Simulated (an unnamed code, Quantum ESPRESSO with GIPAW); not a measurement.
# ¹⁷O NMR of Na₄Si₄P₂O₁₅ glass, atom by atom

The model of phosphosilicate glass has 25 atoms (Na₄Si₄P₂O₁₅). It was melted and quenched by classical molecular dynamics and then relaxed with PBE. Each point is one O atom, with its shielding from a GIPAW calculation (PBE, Quantum ESPRESSO), turned into a shift against liquid water by a line through measured crystals, and its coupling from the field gradient by the unnamed code.

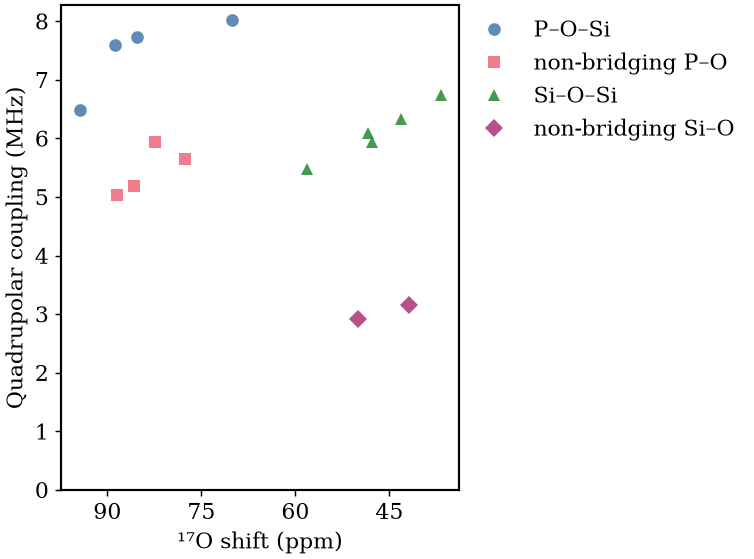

Oxygens in P–O–Si bridges average 84.7 ppm and oxygens bound to one Si and not bridging 45.9 ppm. The two don't overlap on this axis. The coupling parts them too: 7.5 MHz on average for the first, 3.0 MHz for the second. Computed so, ¹⁷O couplings come out about 10 to 20 % above those measured in silica. The cell is small and was cooled many orders of magnitude faster than a real melt, so the shares of the kinds of atom aren't those of the real glass; how the kinds differ is what it shows.

Wall times in the study that this comes from, which may hold more runs than are used here (PBE, Na4Si4P2O15, 25 atoms, k-mesh 2×2×2), on shared hosts:

| program | run | cutoff | hardware | wall time |
| --- | --- | --- | --- | --- |
| unnamed code | cell relaxation | 420 eV | 4 threads of Arm Neoverse V2 | 1.8 min |
| unnamed code | SCF and fields at the nuclei | 420 eV | 4 threads of Arm Neoverse V2 | 7 s |

Each time is that of one step. Some steps read the files of earlier runs, which need not all be listed here.

[This study's Quantum ESPRESSO runs used a patched development version (8.0dev).]
